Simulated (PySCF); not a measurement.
```xyz
4
charge 0, multiplicity 1
F     0.0000   -0.3863   -1.1941
H     0.0000    0.4552   -0.7986
F     0.0000    0.3843    1.1941
H     0.0000   -0.4552    0.7986
```

Geometry: a fixed input geometry, not necessarily a minimum.

Work out the structure from the coordinates.

Formula H2F2. As SMILES it reads `F.F`. Judged by distances it falls into 2 fragments: HF, HF. All atoms lie on one plane.

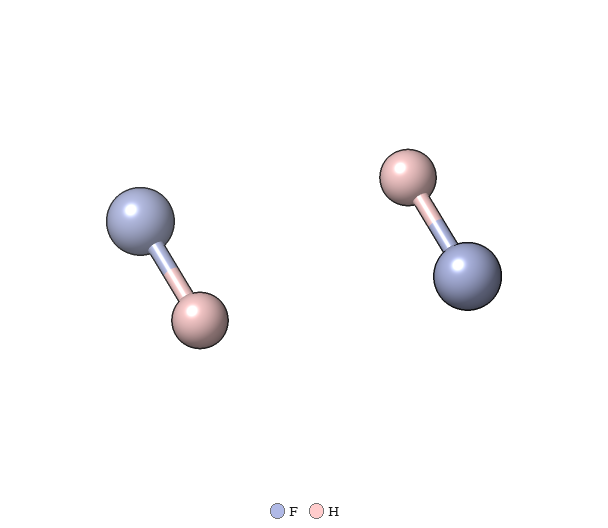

Figure drawn from computed geometries.
